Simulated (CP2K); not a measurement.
# The C K edge of chloroethane in the gas phase

Chloroethane (C₂H₅Cl) as a free molecule: its C 1s excitations, computed by linear-response time-dependent DFT in CP2K (PBE with 45 % exact exchange, aug-pc-1 basis) at a relaxed geometry; the core level is corrected by the GW2X method. Each line is drawn as a Gaussian of 0.4 eV full width. Dashed lines mark the ionisation thresholds.

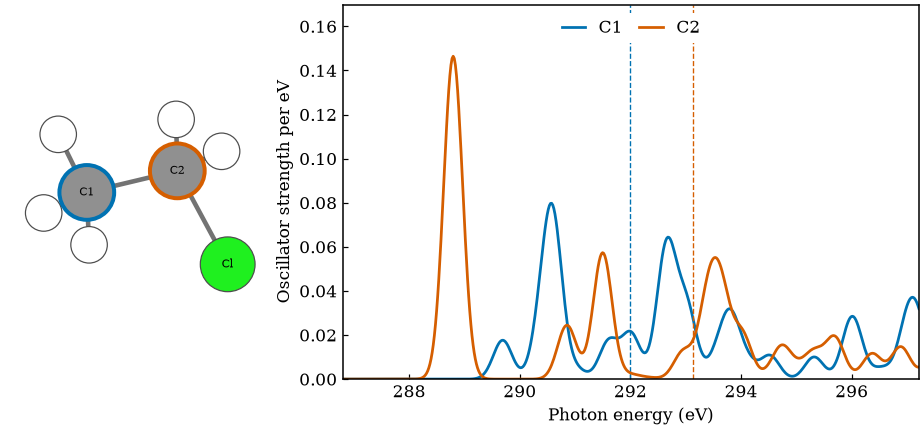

The first maxima lie at 288.8 eV for C2 (bonded to C, Cl and two H) and 289.7 eV, a weak one, for C1 (bonded to C and three H). The level of C2 is the deepest: its ionisation energy, 293.1 eV, exceeds that of C1 by 1.1 eV. C 1s lines computed in this way lie anywhere from about right to 2.5 eV too high, depending on the molecule; vibrations are left out. Past the threshold the finite basis replaces the continuum by separate lines, which shouldn't be read one by one.

Cost of the run (CP2K, core-level spectrum, PBEh(45%), all-electron, C2H5Cl, 8 atoms, basis aug-pc-1): 16 s of wall time on 2 threads of Arm Neoverse V2, shared host.
